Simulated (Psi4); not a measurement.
# TlCl (SMILES [Cl][Tl]): MP3/def2-TZVPP (core potential)

What is the vertical singlet–triplet gap of TlCl at MP3/def2-TZVPP (core potential)? 

The results are computed with Psi4 1.11.

1 further run of the same task is left out (it didn't finish).

**1. The system as given**

The species is TlCl (2 atoms), meant as a singlet with charge 0. SMILES: `[Cl][Tl]`. Geometry: the measured bond length.

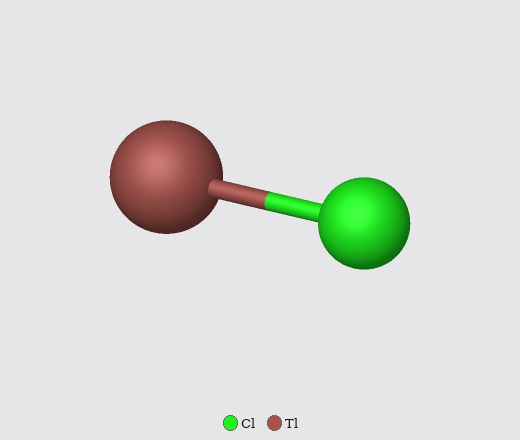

Viewed from a chosen angle; chlorine green, thallium brown.

**2. The energy at MP3/def2-TZVPP (core potential)**

job.inp reads:

```
memory 1.6 GB

molecule {
  0 1
  Cl     0.00000000     0.00000000     0.00000000
  Tl     0.00000000     0.00000000     4.69564061
  units bohr
  symmetry c1
}

set puream true
set e_convergence 1e-09
set d_convergence 1e-08
set scf_type pk
set num_frozen_docc 9
set mp_type conv

e, wfn = energy("mp3/def2-TZVPP", return_wfn=True)
```

Started as:

```sh
$ psi4 -i job.inp -o job.out -n 1
```

job.out:

```text
[...]
    !!!  WARNING: ECP capability is in beta. Please check occupations closely.  !!!
[...]
  Running in c1 symmetry.
[...]
  Nuclear repulsion =   76.027965010720877
[...]
  Multiplicity = 1
[...]
  Nalpha       = 19
  Nbeta        = 19
[...]
    Number of basis functions: 92
[...]
   @RHF iter   1:  -631.04630359190287   -1.15963e+00   3.99836e-03 DIIS/ADIIS
[...]
   @RHF iter  11:  -631.10791804319865   -9.43601e-12   7.36878e-09 DIIS
[...]
    Orbital Energies [Eh]
    ---------------------
    Doubly Occupied:
       1A   -104.759571     2A    -10.488100     3A     -7.954460
       4A     -7.953880     5A     -7.953880     6A     -5.668532
       7A     -3.495871     8A     -3.495871     9A     -3.489876
      10A     -1.015140    11A     -0.872076    12A     -0.872076
      13A     -0.866121    14A     -0.866121    15A     -0.859831
      16A     -0.515847    17A     -0.406703    18A     -0.406703
      19A     -0.357551
[...]
  @RHF Final Energy:  -631.10791804319865
   => Energetics <=
    Nuclear Repulsion Energy =             76.0279650107208766
    One-Electron Energy =               -1089.6753497155773402
    Two-Electron Energy =                 382.5394666616577979
    Total Energy =                       -631.1079180431986515
[...]
 Multipole Moments:
 ------------------------------------------------------------------------------------
     Multipole            Electronic (a.u.)      Nuclear  (a.u.)        Total (a.u.)
 ------------------------------------------------------------------------------------
 L = 1.  Multiply by 2.5417464519 to convert [e a0] to [Debye]
 Dipole X            :         -0.0000005            0.0000000           -0.0000005
 Dipole Y            :         -0.0000001            0.0000000           -0.0000001
 Dipole Z            :         55.6470554          -53.8212269            1.8258285
 Magnitude           :                                                    1.8258285
[...]
	SCS-MP2 Total Energy (a.u.)        :  -631.61671284023294
	SOS-MP2 Total Energy (a.u.)        :  -631.59535927760044
[...]
	SOS-PI-MP2 Total Energy (a.u.)     :  -631.63285475716975
[...]
	MP2 Total Energy (a.u.)            :  -631.65941996549782
[...]
	SCS-MP3 Total Energy (a.u.)        :  -631.61227675167868
[...]
	MP3 Total Energy (a.u.)            :  -631.64167561128068
[...]
```

Run time: 11 s. Hardware: 1 thread of Intel Xeon Platinum 8259CL at 2.50GHz (Skylake/Cascade Lake), shared host; peak memory 0.64 GiB.

**3. The triplet at the same level**

run_ase.py reads:

```python
import numpy as np
from ase.calculators.psi4 import Psi4
from ase import Atoms

mol = Atoms(['Cl', 'Tl'], positions=[
    [0.000000, 0.000000, 0.000000],
    [0.000000, 0.000000, 2.484826],
])
calc = Psi4(atoms=mol, method='mp3', basis='def2-TZVPP', memory='1600MB', num_threads=1, charge=0, multiplicity=3, label='calc', reference='uhf')
calc.psi4.set_options({'puream': True, 'e_convergence': 1e-09, 'd_convergence': 1e-08, 'scf_type': 'pk', 'num_frozen_docc': 9, 'maxiter': 100, 'mp_type': 'conv'})
mol.calc = calc

print(f'energy: {mol.get_potential_energy():.6f} eV')
```

Started as:

```sh
$ python run_ase.py
```

calc.dat:

```text
[...]
    !!!  WARNING: ECP capability is in beta. Please check occupations closely.  !!!
[...]
  Running in c1 symmetry.
[...]
  Nuclear repulsion =   76.027965020162384
[...]
  Multiplicity = 3
[...]
  Nalpha       = 20
  Nbeta        = 18
[...]
    Number of basis functions: 92
[...]
   @UHF iter   1:  -630.91665810727773   -1.10314e+00   3.64749e-03 ADIIS/DIIS
[...]
   @UHF iter  16:  -630.98187456469850   -2.27374e-12   5.01637e-09 DIIS
[...]
   @S^2 Observed:                2.043529631E+00
[...]
    Orbital Energies [Eh]
    ---------------------
    Alpha Occupied:
       1A   -104.846619     2A    -10.572732     3A     -8.050173
       4A     -8.036697     5A     -8.036109     6A     -5.686897
       7A     -3.513566     8A     -3.512712     9A     -3.507572
      10A     -1.104041    11A     -0.892606    12A     -0.891897
      13A     -0.883943    14A     -0.883426    15A     -0.881141
      16A     -0.589787    17A     -0.479028    18A     -0.474282
      19A     -0.450997    20A     -0.216354
    Alpha Virtual:
      21A      0.004310    22A      0.052386    23A      0.123422
      24A      0.135698    25A      0.169575    26A      0.235630
[...]
  @UHF Final Energy:  -630.98187456469850
   => Energetics <=
    Nuclear Repulsion Energy =             76.0279650201623838
    One-Electron Energy =               -1088.0067351341967878
    Two-Electron Energy =                 380.9968955493358749
    Total Energy =                       -630.9818745646985008
  UHF NO Occupations:
  HONO-2 :   18  A 1.9814635
  HONO-1 :   19  A 1.0000000
[...]
 Multipole Moments:
 ------------------------------------------------------------------------------------
     Multipole            Electronic (a.u.)      Nuclear  (a.u.)        Total (a.u.)
 ------------------------------------------------------------------------------------
 L = 1.  Multiply by 2.5417464519 to convert [e a0] to [Debye]
 Dipole X            :         -0.0000003            0.0000000           -0.0000003
 Dipole Y            :          0.0000005            0.0000000            0.0000005
 Dipole Z            :         54.6378241          -53.8212269            0.8165972
 Magnitude           :                                                    0.8165972
[...]
	SCS-MP2 Total Energy (a.u.)        :  -631.45314011164498
	SOS-MP2 Total Energy (a.u.)        :  -631.43125793820320
[...]
	SOS-PI-MP2 Total Energy (a.u.)     :  -631.46582589001116
[...]
	MP2 Total Energy (a.u.)            :  -631.49690445852866
[...]
	SCS-MP3 Total Energy (a.u.)        :  -631.45086198543845
[...]
	MP3 Total Energy (a.u.)            :  -631.48779195370241
[...]
```

On the terminal:

```text
energy: -17183.658077 eV
```

Run time: 19 s. Hardware: 1 thread of Intel Xeon Platinum 8259CL at 2.50GHz (Skylake/Cascade Lake), shared host; peak memory 0.71 GiB.

**4. What came out**

Level: MP3/def2-TZVPP (core potential), 9 core orbitals frozen.

| quantity | value |
| --- | --- |
| singlet: total energy | -631.64168 Eh |
| singlet: HOMO energy (Hartree–Fock orbitals) | -9.73 eV |
| singlet: LUMO energy (Hartree–Fock orbitals) | 0.46 eV |
| singlet: HOMO–LUMO gap (Hartree–Fock orbitals) | 10.19 eV |
| singlet: correlation energy (9 core orbitals frozen) | -533.8 mEh |
| triplet: total energy | -631.48779 Eh |
| triplet: HOMO energy (Hartree–Fock orbitals) (highest over α and β) | -5.89 eV |
| triplet: LUMO energy (Hartree–Fock orbitals) (lowest over α and β) | -2.17 eV |
| triplet: correlation energy (9 core orbitals frozen) | -505.9 mEh |
| triplet: ⟨S²⟩ of the reference determinant | 2.044 |
| vertical energy of the triplet above the singlet | 4.187 eV |

What this shows: At this shape the triplet lies 4.19 eV (97 kcal/mol) above the singlet.
